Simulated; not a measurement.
**Photoemission of the MXene Zr3C2 with Cl ends**

Wanted: the XPS lines and the band structure of the MXene Zr3C2 with Cl ends.

Calculated with an electronic-structure code; DFT, PBE, plane-wave PAW, default files, scalar-relativistic.

## 1. Set-up

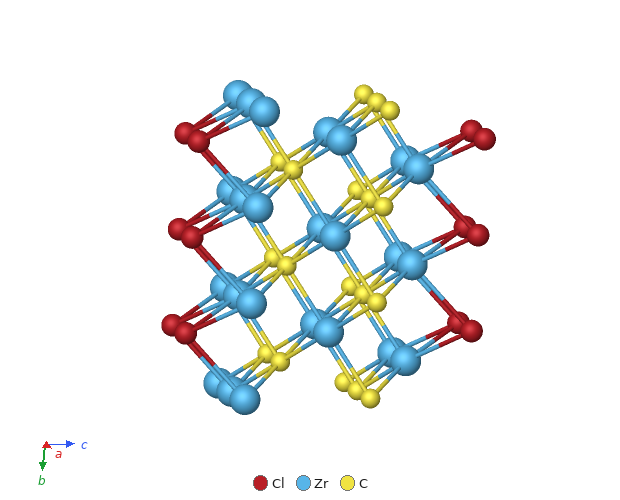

Start, viewed from the side, with the c axis across the page; chlorine red, zirconium blue, carbon yellow. 2×3×1 cells are drawn. Some periodic images of atoms are drawn too.

The cell holds 7 atoms: 2 Cl, 3 Zr and 2 C. Cell: a = 3.300 Å, b = 3.300 Å, c = 23.200 Å, α = 90.0°, β = 90.0°, γ = 120.0°. It derives from Zr3C2. How the cell was made: MXene sheet; termination: Cl; lattice typed at the start. Regions: L1, 1 atom (1 Cl); L2, 1 atom (1 Zr); L3, 1 atom (1 C); in, 2 atoms (1 Zr and 1 C); rest, 2 atoms (1 Zr and 1 Cl). Vacuum lies along c.

## 2. Relaxation

Levels and vacuum steps follow bond lengths, so the atoms are relaxed first.

input.yaml reads:

```yaml
crystal:
  lattice:
    - [3.3, 0.0, 0.0]
    - [-1.65, 2.8578838325, 0.0]
    - [0.0, 0.0, 23.2]
  atoms:
    - { symbol: Cl, position: [0.666666667, 0.333333333, 0.676724138] }
    - { symbol: Zr, position: [0.333333333, 0.666666667, 0.603448276] }
    - { symbol: C, position: [0.0, 0.0, 0.551724138] }
    - { symbol: Zr, position: [0.666666667, 0.333333333, 0.5] }
    - { symbol: C, position: [0.333333333, 0.666666667, 0.448275862] }
    - { symbol: Zr, position: [0.0, 0.0, 0.396551724] }
    - { symbol: Cl, position: [0.666666667, 0.333333333, 0.323275862] }
kpoints:
  mp_grid: { grid: [12, 12, 1] }
scf:
  occupations: { method: fermi_dirac, width: 0.05 }
  n_extra_bands: 8
hamiltonian:
  xc: pbe
  pseudopotentials: { kind: paw }
output:
  forces: true
  write_potential: true
  volumetric_format: []
relax:
  f_tol: 0.03
  max_steps: 45
  cell: { fix: [c, alpha, beta] }
```

Started as:

```console
dft run input.yaml --threads 4 --pin off --max-ram 6144MiB --backend cpu --events-out ev --progress --plain --runs-dir out
```

Numbers of over 12 decimals in the logs are rounded to 6 here.

Output:

```text
scf.n_extra_bands = 8 over 29 filled bands (N_el = 58.0): the run solves 37 bands
Engine: dft, aarch64-unknown-linux-gnu
Pseudopotentials: kind: paw
Pseudopotential: Cl, paw, valence charge 7, recommended cutoff 420 eV (normal), Cl.paw
Pseudopotential: Zr, paw, valence charge 12, recommended cutoff 420 eV (normal), Zr.paw
Pseudopotential: C, paw, valence charge 4, recommended cutoff 420 eV (normal), C.paw
Functional definition: PBE
  parameter kappa = 0.804
  parameter beta = 0.066725
  exchange = pbe_x(kappa = kappa, mu = beta*pi^2/3)
  correlation = pbe_c(beta = beta)
Crystal: 7 atoms, lattice volume = 218.800 Å³
Basis set: ecut = 420 eV, 4349 PW (Γ), exchange–correlation on 48×48×320 points (8 copies of the dense FFT grid, shifted against one another)
Bands: 37, of which v1, the nominal top of the filled ones, is band 29 counted from 1 (28 counted from 0)
Symmetry: 12 space group operations
Space group: P-3m1 (ITA 164), of the structure as read, at distance tolerance 6.0e-5 Å
k-points: 19 of 144
Non-local potential: Cl, projectors of the file, l = 0: 2, l = 1: 2, l = 2: 2
Non-local potential: Zr, projectors of the file, l = 0: 3, l = 1: 2, l = 2: 2, l = 3: 2
Non-local potential: C, projectors of the file, l = 0: 2, l = 1: 2, l = 2: 1
PAW form: soft (Blöchl's): semilocal exchange-correlation on the pseudo side does not see the compensation charge
PAW one-centre angular grid: Cl, 110 points (default); XC on 64 Gauss nodes
PAW one-centre angular grid: Zr, 590 points (default); XC on 64 Gauss nodes
PAW one-centre angular grid: C, 110 points (default); XC on 64 Gauss nodes
Initial density: superposition of atomic densities (neutral atoms: chi_scale 0, normalization atom), corrected by the library's trained network
Initial wavefunctions: pseudopotential atomic-orbital guess
Functional: x = pbe(κ = 0.804, μ = 0.219515), c = pbe(β = 0.066725)
SCF iter   1: F=—  HF=-15220.695283 eV  |F-HF|=—  |Δ(HF+E_count)|=         —  Δρ=3.60e-3  dr2=3.28e-1  ethr=1.77e-3  ⟨swp⟩=8.2  Hψ=3679  notcnv=0  defer=4
preconditioner: auto → LDOS  [metal: Δε(μ)=0.054 eV  Ē_g=9.255 eV  σ=0.050 eV  W_gap=0.25  n_scr=16 (ndim 8)  ℏωp=14.6 eV  f_vac=0.519  D(μ)=1.92/eV (n_scr^D=8)  β→1.0]
SCF iter   2: F=—  HF=-15220.666318 eV  |F-HF|=—  |Δ(HF+E_count)|=   2.90e-2  Δρ=3.05e-3  dr2=6.00e-2  ethr=5.66e-4  ⟨swp⟩=3.3  Hψ=1340  notcnv=0  defer=23
SCF iter   3: F=—  HF=-15220.654553 eV  |F-HF|=—  |Δ(HF+E_count)|=   1.18e-2  Δρ=1.02e-3  dr2=4.48e-3  ethr=1.03e-4  ⟨swp⟩=2.4  Hψ=1123  notcnv=0  defer=23
SCF iter   4: F=—  HF=-15220.653436 eV  |F-HF|=—  |Δ(HF+E_count)|=   1.12e-3  Δρ=1.90e-4  dr2=1.39e-4  ethr=7.73e-6  ⟨swp⟩=2.3  Hψ=1031  notcnv=0  defer=23
SCF iter   5: F=—  HF=-15220.653419 eV  |F-HF|=—  |Δ(HF+E_count)|=   1.73e-5  Δρ=5.92e-5  dr2=8.21e-6  ethr=2.40e-7  ⟨swp⟩=2.6  Hψ=1144  notcnv=0  defer=23
SCF iter   6: F=—  HF=-15220.653287 eV  |F-HF|=—  |Δ(HF+E_count)|=   1.31e-4  Δρ=1.61e-5  dr2=5.23e-7  ethr=1.42e-8  ⟨swp⟩=2.3  Hψ=1134  notcnv=0  defer=23
SCF iter   7: F=-15220.653288 eV  HF=-15220.653288 eV  |F-HF|=6.13e-8  |Δ(HF+E_count)|=   2.19e-7  Δρ=4.34e-6  dr2=3.11e-8  ethr=1.72e-10  ⟨swp⟩=11.2  Hψ=5699  notcnv=0
SCF 1 converged in 7 iterations: F = -15220.653288 eV  dr2 = 3.11e-8
  greatest PAW one-centre occupation: 0.996 electrons in one spin orbital (limit 2), on the Zr atom at site 5 (counted from 0), in its partial waves of l = 0
relax step   1: F+E_penalty+E_count = -15220.65328768 eV  Δ(F+E_penalty+E_count) = +0.000e0 eV  max|allowed force component| = 2.200e0 eV/Å  Δτ_max = 0.0000 Å  P = +10.460 GPa  Ω = 218.800 Å³  fix = [c, alpha, beta]  reactions: c +11.371 GPa  (7 SCF iters, dr2 threshold 1.00e-7 eV, accepted)
Crystal: 7 atoms, lattice volume = 236.505 Å³
Basis set: ecut = 420 eV, 4565 PW (Γ), exchange–correlation on 48×48×320 points (8 copies of the dense FFT grid, shifted against one another)
Initial density: handed on by an earlier stage of this run
Initial wavefunctions: those handed on with the density
SCF iter   1: F=—  HF=-15222.257607 eV  |F-HF|=—  |Δ(HF+E_count)|=         —  Δρ=1.81e-2  dr2=4.18e0  ethr=3.10e-3  ⟨swp⟩=9.9  Hψ=3180  notcnv=0  defer=3
preconditioner: auto → LDOS  [metal: Δε(μ)=0.103 eV  Ē_g=8.850 eV  σ=0.050 eV  W_gap=0.44  n_scr=32 (ndim 8)  ℏωp=14.1 eV  f_vac=0.504  D(μ)=2.53/eV (n_scr^D=10)  β→1.0]
SCF iter   2: F=—  HF=-15221.841931 eV  |F-HF|=—  |Δ(HF+E_count)|=   4.16e-1  Δρ=1.15e-2  dr2=4.86e-1  ethr=3.10e-3  ⟨swp⟩=3.5  Hψ=1360  notcnv=0  defer=17
SCF iter   3: F=—  HF=-15221.746514 eV  |F-HF|=—  |Δ(HF+E_count)|=   9.54e-2  Δρ=2.67e-3  dr2=3.16e-2  ethr=8.38e-4  ⟨swp⟩=2.3  Hψ=1280  notcnv=0  defer=22
SCF iter   4: F=—  HF=-15221.741056 eV  |F-HF|=—  |Δ(HF+E_count)|=   5.46e-3  Δρ=4.41e-4  dr2=1.05e-3  ethr=5.44e-5  ⟨swp⟩=2.0  Hψ=1121  notcnv=0  defer=22
SCF iter   5: F=—  HF=-15221.740863 eV  |F-HF|=—  |Δ(HF+E_count)|=   1.94e-4  Δρ=1.36e-4  dr2=6.85e-5  ethr=1.81e-6  ⟨swp⟩=2.6  Hψ=1065  notcnv=0  defer=22
SCF iter   6: F=—  HF=-15221.740697 eV  |F-HF|=—  |Δ(HF+E_count)|=   1.66e-4  Δρ=4.48e-5  dr2=5.67e-6  ethr=1.18e-7  ⟨swp⟩=2.5  Hψ=1117  notcnv=0  defer=22
SCF iter   7: F=-15221.740699 eV  HF=-15221.740698 eV  |F-HF|=3.78e-7  |Δ(HF+E_count)|=   1.61e-6  Δρ=1.16e-5  dr2=1.97e-7  ethr=1.21e-9  ⟨swp⟩=11.7  Hψ=5938  notcnv=0
SCF 2 converged in 7 iterations: F = -15221.740699 eV  dr2 = 1.97e-7
relax step   2: F+E_penalty+E_count = -15221.74069873 eV  Δ(F+E_penalty+E_count) = -1.087e0 eV  max|allowed force component| = 5.344e-1 eV/Å  Δτ_max = 0.1945 Å  P = -0.324 GPa  Ω = 236.505 Å³  energy of the carried Pulay correction = -5.735e-3 eV  fix = [c, alpha, beta]  reactions: c +0.225 GPa  (7 SCF iters, dr2 threshold 7.00e-7 eV, accepted)
Crystal: 7 atoms, lattice volume = 233.523 Å³
iter 1 solved again at ethr=4.74e-5 eV; its pass at ethr=3.10e-3 eV (dr2=2.75e-2 eV) is discarded
SCF iter   1: F=—  HF=-15221.760896 eV  |F-HF|=—  |Δ(HF+E_count)|=         —  Δρ=2.19e-3  dr2=2.78e-2  ethr=4.74e-5  ⟨swp⟩=2.4  Hψ=4014  notcnv=0
preconditioner: auto → LDOS  [metal: Δε(μ)=0.074 eV  Ē_g=8.716 eV  σ=0.050 eV  W_gap=0.34  n_scr=32 (ndim 8)  ℏωp=14.2 eV  f_vac=0.499  D(μ)=2.19/eV (n_scr^D=8)  β→1.0]
SCF iter   2: F=—  HF=-15221.757411 eV  |F-HF|=—  |Δ(HF+E_count)|=   3.48e-3  Δρ=1.23e-3  dr2=4.99e-3  ethr=4.74e-5  ⟨swp⟩=2.4  Hψ=1213  notcnv=0
SCF iter   3: F=—  HF=-15221.756311 eV  |F-HF|=—  |Δ(HF+E_count)|=   1.10e-3  Δρ=3.57e-4  dr2=5.27e-4  ethr=8.60e-6  ⟨swp⟩=2.0  Hψ=1006  notcnv=0
SCF iter   4: F=—  HF=-15221.756037 eV  |F-HF|=—  |Δ(HF+E_count)|=   2.74e-4  Δρ=6.08e-5  dr2=1.98e-5  ethr=9.08e-7  ⟨swp⟩=2.1  Hψ=1010  notcnv=0
SCF iter   5: F=—  HF=-15221.756035 eV  |F-HF|=—  |Δ(HF+E_count)|=   1.76e-6  Δρ=1.89e-5  dr2=1.69e-6  ethr=3.41e-8  ⟨swp⟩=2.7  Hψ=1095  notcnv=0
SCF iter   6: F=-15221.756035 eV  HF=-15221.756035 eV  |F-HF|=6.75e-8  |Δ(HF+E_count)|=   1.93e-7  Δρ=5.90e-6  dr2=5.68e-8  ethr=1.21e-9  ⟨swp⟩=11.4  Hψ=5682  notcnv=0
SCF 3 converged in 6 iterations: F = -15221.756035 eV  dr2 = 5.68e-8
relax step   3: F+E_penalty+E_count = -15221.75603507 eV  Δ(F+E_penalty+E_count) = -1.534e-2 eV  max|allowed force component| = 2.870e-1 eV/Å  Δτ_max = 0.0586 Å  P = -0.200 GPa  Ω = 233.523 Å³  energy of the carried Pulay correction = -4.800e-3 eV  fix = [c, alpha, beta]  reactions: c -0.685 GPa  (6 SCF iters, dr2 threshold 7.00e-7 eV, accepted)
[...]
relax step   4: F+E_penalty+E_count = -15221.76224341 eV  Δ(F+E_penalty+E_count) = -6.208e-3 eV  max|allowed force component| = 1.033e-1 eV/Å  Δτ_max = 0.0255 Å  P = -0.142 GPa  Ω = 234.914 Å³  energy of the carried Pulay correction = -5.237e-3 eV  fix = [c, alpha, beta]  reactions: c -0.097 GPa  (6 SCF iters, dr2 threshold 7.00e-7 eV, accepted)
[...]
relax step   5: F+E_penalty+E_count = -15221.76367846 eV  Δ(F+E_penalty+E_count) = -1.435e-3 eV  max|allowed force component| = 4.318e-2 eV/Å  Δτ_max = 0.0056 Å  P = -0.058 GPa  Ω = 234.696 Å³  energy of the carried Pulay correction = -5.169e-3 eV  fix = [c, alpha, beta]  reactions: c -0.052 GPa  (5 SCF iters, dr2 threshold 6.67e-7 eV, accepted)
[...]
relax step   6: F+E_penalty+E_count = -15221.76390761 eV  Δ(F+E_penalty+E_count) = -2.292e-4 eV  max|allowed force component| = 6.108e-4 eV/Å  Δτ_max = 0.0034 Å  P = -0.005 GPa  Ω = 234.579 Å³  energy of the carried Pulay correction = -5.132e-3 eV  fix = [c, alpha, beta]  reactions: c -0.017 GPa  (5 SCF iters, dr2 threshold 1.17e-7 eV, accepted)
Initial wavefunctions: pseudopotential atomic-orbital guess (no wavefunctions were taken with the density)
iter 1 solved again at ethr=7.09e-7 eV; its pass at ethr=3.10e-3 eV (dr2=4.11e-4 eV) is discarded
SCF iter   1: F=—  HF=-15221.771119 eV  |F-HF|=—  |Δ(HF+E_count)|=         —  Δρ=1.57e-4  dr2=1.07e-5  ethr=7.09e-7  ⟨swp⟩=4.1  Hψ=5386  notcnv=0
preconditioner: auto → LDOS  [metal: Δε(μ)=0.056 eV  Ē_g=8.689 eV  σ=0.050 eV  W_gap=0.26  n_scr=32 (ndim 8)  ℏωp=14.1 eV  f_vac=0.502  D(μ)=2.23/eV (n_scr^D=8)  β→1.0]
SCF iter   2: F=—  HF=-15221.771201 eV  |F-HF|=—  |Δ(HF+E_count)|=   8.18e-5  Δρ=4.42e-5  dr2=5.86e-6  ethr=1.85e-8  ⟨swp⟩=3.4  Hψ=1489  notcnv=0
SCF iter   3: F=—  HF=-15221.771209 eV  |F-HF|=—  |Δ(HF+E_count)|=   8.45e-6  Δρ=1.17e-5  dr2=3.44e-7  ethr=1.01e-8  ⟨swp⟩=2.0  Hψ=984  notcnv=0
SCF iter   4: F=—  HF=-15221.771065 eV  |F-HF|=—  |Δ(HF+E_count)|=   1.45e-4  Δρ=1.92e-6  dr2=7.36e-9  ethr=5.94e-10  ⟨swp⟩=2.2  Hψ=991  notcnv=0
SCF iter   5: F=—  HF=-15221.771065 eV  |F-HF|=—  |Δ(HF+E_count)|=   4.85e-8  Δρ=2.88e-7  dr2=1.63e-10  ethr=1.27e-11  ⟨swp⟩=2.3  Hψ=1176  notcnv=0
SCF iter   6: F=-15221.771065 eV  HF=-15221.771065 eV  |F-HF|=4.00e-11  |Δ(HF+E_count)|=   1.46e-9  Δρ=6.40e-8  dr2=7.72e-12  ethr=1.00e-12  ⟨swp⟩=9.5  Hψ=4230  notcnv=0
SCF 7 converged in 6 iterations: F = -15221.771065 eV  dr2 = 7.72e-12
relax step   7: F+E_penalty+E_count = -15221.77106485 eV  Δ(F+E_penalty+E_count) = -7.157e-3 eV  max|allowed force component| = 1.498e-3 eV/Å  Δτ_max = 0.0000 Å  P = +0.031 GPa  Ω = 234.579 Å³  fix = [c, alpha, beta]  reactions: c +0.001 GPa  stress off target by 4.64e-2 GPa on what of the cell is left free  SCF on the basis re-selected at this cell (its energy is not comparable with the rows above)  (6 SCF iters)
basis re-selected at this cell: Δ(F+E_penalty+E_count) = -7.157e-3 eV, ΔP = +0.036 GPa vs the last step (what re-selecting the basis moved, of the pressure what is left beyond the Pulay correction that the steps carried, after the strain that the cell walked since its last selection, with what the two solves' SCF thresholds leave and, on support functions, any second-order correction that the steps lacked; it is no m [...]
SCF converged after 6 iterations
Free energy (F): -15221.771065 eV
Harris-Foulkes:  -15221.771065 eV  (|F-HF|=4.00e-11)
Internal energy: -15221.753306 eV  (E = F + TS)
E sigma→0 (E₀):  -15221.762185 eV
Entropy (-TS):   -0.017759 eV (-2.537 meV/atom)
Fermi energy:    3.964298 eV
--- Per-component energies (eV) ---
  E_band       = -771.724197
  E_kinetic    = 1502.086672
  E_local      = -42494.317504  (includes V_loc(G=0)·N_el)
  E_nonlocal   = 345.263165
  E_hartree    = 20531.048136
  E_xc         = -799.950434
  E_vxc        = -942.184775  (∫ρ·V_xc dr)
  E_paw        = -10376.471989  (= ΣΔE_a)
  E_vpaw       = -244.668411  (= ΣTr[D̂ρ^β])
  E_aug_tail   = 0.000262  (compensation charges beyond the density's cutoff)
  E_ewald      = 16070.588386
  E_smearing   = -0.017759  (= −TS)
  E_closure    = -0.000000  (closes the sum)
  Σ components = -15221.771065   (vs F -15221.771065, Δ=0.00e0)
--- Forces (eV/Å), atoms counted from 1 ---
  atom   1  Cl     0.00000000    -0.00000000     0.00013697
  atom   2  Zr    -0.00000000     0.00000000    -0.00088705
  atom   3  C      0.00000000    -0.00000000     0.00149844
  atom   4  Zr     0.00000000     0.00000000     0.00000000
  atom   5  C      0.00000000     0.00000000    -0.00149844
  atom   6  Zr     0.00000000    -0.00000000     0.00088705
  atom   7  Cl    -0.00000000     0.00000000    -0.00013697
  max |Σ_I F_I| component: 2.78e-17 eV/Å
--- Stress (GPa, compression-positive) ---
        0.046355       0.000000       0.000000
        0.000000       0.046355      -0.000000
        0.000000      -0.000000       0.000590
  P = ⅓ Tr σ = 0.0311 GPa (0.311 kbar)
--- Band table (eV; the first three rows and the last of 19) ---
  k-point 0: bands = [... 25 lower, 1.3896, 1.8254, 1.8254, 4.0143, 4.0143, 4.5947, 5.1699, 5.1699, ... 4 higher]
  k-point 1: bands = [... 25 lower, 1.4028, 1.5421, 1.7492, 3.8021, 4.1611, 4.5715, 5.1298, 5.2463, ... 4 higher]
  k-point 2: bands = [... 25 lower, 1.0454, 1.3646, 1.6218, 3.2550, 4.5550, 4.5578, 5.1968, 5.4686, ... 4 higher]
  k-point 18: bands = [... 25 lower, 0.6922, 1.0962, 1.0962, 4.8741, 4.8741, 4.9883, 5.4757, 5.8856, ... 4 higher]
--- Relaxed structure (6 steps of the walk, 6 accepted, 1 SCFs on fresh bases) ---
  F+E_penalty+E_count = -15221.77106485 eV   max|allowed force component| = 1.498e-3 eV/Å   (the final SCF, on the basis selected at the relaxed cell)
  cell:  # Å, volume = 234.5789 Å³
    - [3.416923, 0.0, 0]
    - [-1.708461, 2.959142, 0]
    - [0, 0, 23.2]
  atoms:
    - { symbol: Cl, position: [0.666667, 0.333333, 0.686553] }
    - { symbol: Zr, position: [0.333333, 0.666667, 0.608381] }
    - { symbol: C, position: [1.2084060123489913e-17, -2.907726968487035e-17, 0.560317] }
    - { symbol: Zr, position: [0.666667, 0.333333, 0.500000] }
    - { symbol: C, position: [0.333333, 0.666667, 0.439683] }
    - { symbol: Zr, position: [1.2084060123489913e-17, -2.907726968487035e-17, 0.391619] }
    - { symbol: Cl, position: [0.666667, 0.333333, 0.313447] }
```

It took 20 s on 4 threads of Arm Neoverse V1, shared host; peak memory 0.71 GiB; 75 s of CPU time.

Relaxation path:

| step | energy less that of the first step (eV) | largest force component (eV/Å) | pressure (GPa) | volume (Å³) |
| --- | --- | --- | --- | --- |
| 1 | 0.0000 | 2.1995 | 10.46 | 218.80 |
| 2 | -1.0874 | 0.5344 | -0.32 | 236.51 |
| 3 | -1.1027 | 0.2870 | -0.20 | 233.52 |
| 4 | -1.1090 | 0.1033 | -0.14 | 234.91 |
| 5 | -1.1104 | 0.0432 | -0.06 | 234.70 |
| 6 | -1.1106 | 0.0006 | 0.00 | 234.58 |
| 7* | -1.1178 | 0.0015 | 0.03 | 234.58 |

Relaxation steps marked * repeat the geometry before them on a plane-wave basis chosen anew for their cell, so energy and pressure can jump there.

Forces are held to the 12 operations that the run works with; a distortion that breaks them can't arise in this run.

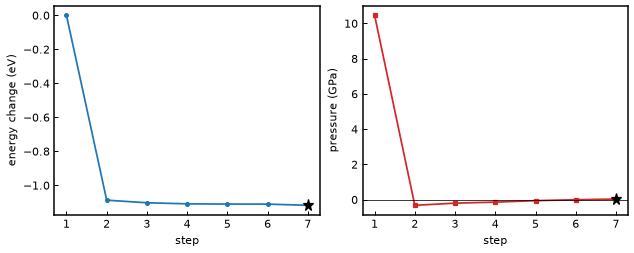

Energy and pressure along the relaxation. Stars mark steps on a basis chosen anew.

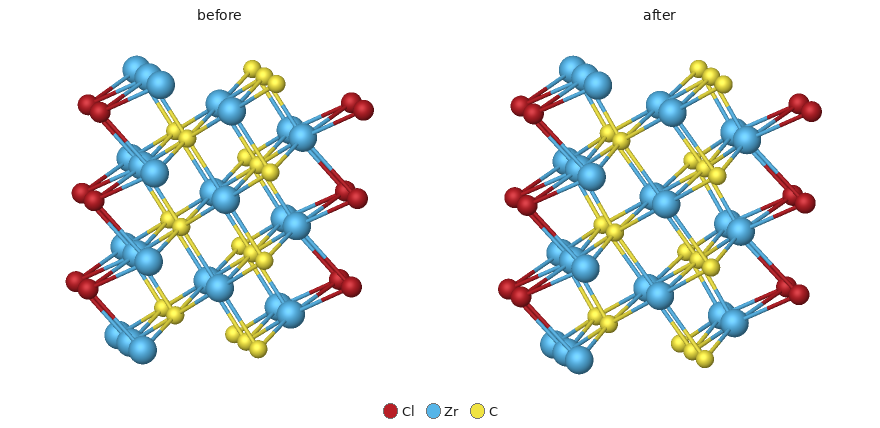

Before and after, at one scale.

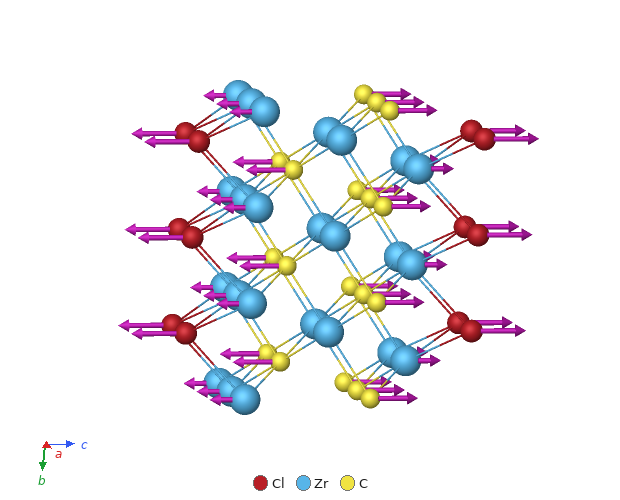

Displacements in the relaxation, exaggerated, measured against the changing cell; the longest in the cell stands for 0.23 Å. 2×3×1 cells are drawn. Some periodic images of atoms are drawn too.

| cell as run | before | after | change |
| --- | --- | --- | --- |
| a (Å) | 3.300 | 3.417 | +3.5 % |
| b (Å) | 3.300 | 3.417 | +3.5 % |

The atoms that moved most (Å, along periodic axes as changes of fractional coordinates times the final cell, across vacuum about the mean position):

| atom | dx | dy | dz | length |
| --- | --- | --- | --- | --- |
| Cl7 | 0.000 | 0.000 | -0.228 | 0.228 |
| Cl1 | 0.000 | 0.000 | 0.228 | 0.228 |
| C5 | 0.000 | 0.000 | -0.199 | 0.199 |
| C3 | 0.000 | 0.000 | 0.199 | 0.199 |
| Zr6 | 0.000 | 0.000 | -0.114 | 0.114 |
| Zr2 | 0.000 | 0.000 | 0.114 | 0.114 |

The relaxed structure:

```cif
data_structure
_symmetry_space_group_name_H-M 'P 1'
_symmetry_Int_Tables_number 1
_cell_length_a 3.4169
_cell_length_b 3.4169
_cell_length_c 23.2000
_cell_angle_alpha 90.000
_cell_angle_beta 90.000
_cell_angle_gamma 120.000
_cell_volume 234.58
loop_
_atom_site_label
_atom_site_type_symbol
_atom_site_fract_x
_atom_site_fract_y
_atom_site_fract_z
_atom_site_occupancy
Cl1 Cl 0.66667 0.33333 0.68655 1
Zr2 Zr 0.33333 0.66667 0.60838 1
C3 C 0.00000 0.00000 0.56032 1
Zr4 Zr 0.66667 0.33333 0.50000 1
C5 C 0.33333 0.66667 0.43968 1
Zr6 Zr 0.00000 0.00000 0.39162 1
Cl7 Cl 0.66667 0.33333 0.31345 1
```

This step gave:

```yaml
free_energy: -15221.7711 eV
energy_at_zero_smearing: -15221.7622 eV
smearing_term_ts: 0.01776 eV
fermi_energy: 3.964 eV
symmetry_operations: 12
pressure: 0.03110 GPa
work_function_upper_face: 4.199 eV
work_function_lower_face: 4.199 eV
```

The relaxation ends with a largest force component of 0.0015 eV/Å.

(Part 1 of 3 ends here.)

[Logs are printed without paths, hosts, clocks, repeated set-up lines and the standing remarks that a program may print on its own settings, such as how far it seeks lower states.]

[Hosts, paths, dates, database ids (printed as entryN), source tags and the programs' standing remarks are cut or masked in the printed files.]

[Maps of the electrostatic potential energy from the program leave out the sawtooth potential of an applied field or a dipole correction, so their vacuum need not be flat; work functions include it.]
